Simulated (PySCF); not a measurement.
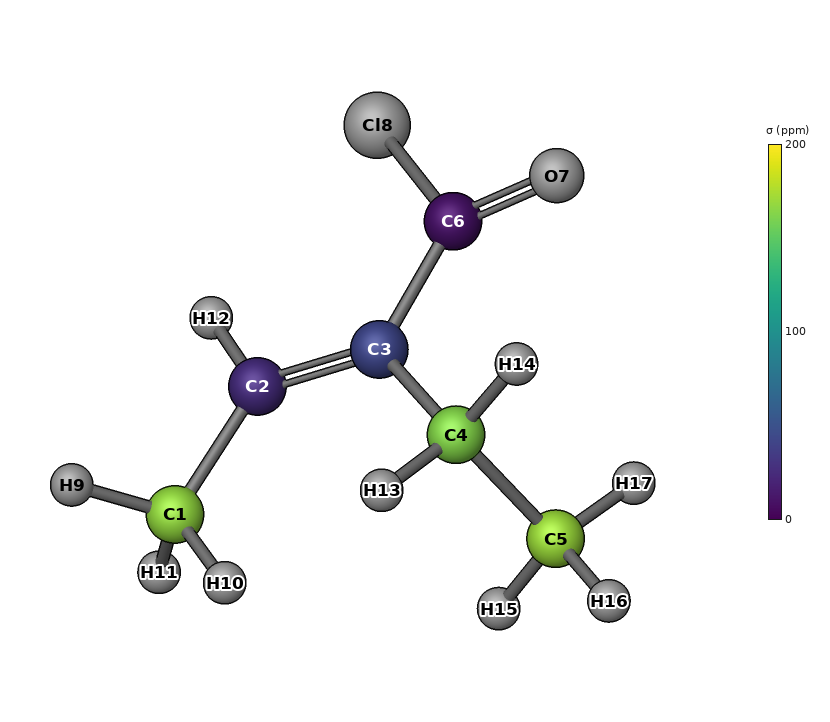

Atoms are coloured by their isotropic NMR shieldings (C only, the others grey). The computed structure is the end point of a GFN2-xTB optimisation. No frequency run is at hand to confirm it as a minimum. Method: GIAO PBE0/pcSseg-1 NMR shielding, non-relativistic, gas phase (PySCF 2.14.0).

Which C atom is the most shielded (lowest chemical shift)?

C5 (170.3 ppm).

Which C atom is the least shielded (highest chemical shift)?

C6 (10.6 ppm).

How wide is the range of C shifts?

159.7 ppm.

Give the isotropic NMR shieldings of the C atoms atom by atom.

```json
{"atom": "C1", "σ (ppm)": "167.9"}
{"atom": "C2", "σ (ppm)": "26.4"}
{"atom": "C3", "σ (ppm)": "42.3"}
{"atom": "C4", "σ (ppm)": "162.8"}
{"atom": "C5", "σ (ppm)": "170.3"}
{"atom": "C6", "σ (ppm)": "10.6"}
```

Cost: the PBE0/pcSseg-1 NMR shielding run behind this (17 atoms in its input) took 26 s of wall time on one thread of Arm Neoverse V2, with a peak memory of 0.91 GiB. The host was shared with other jobs, which can slow a run.
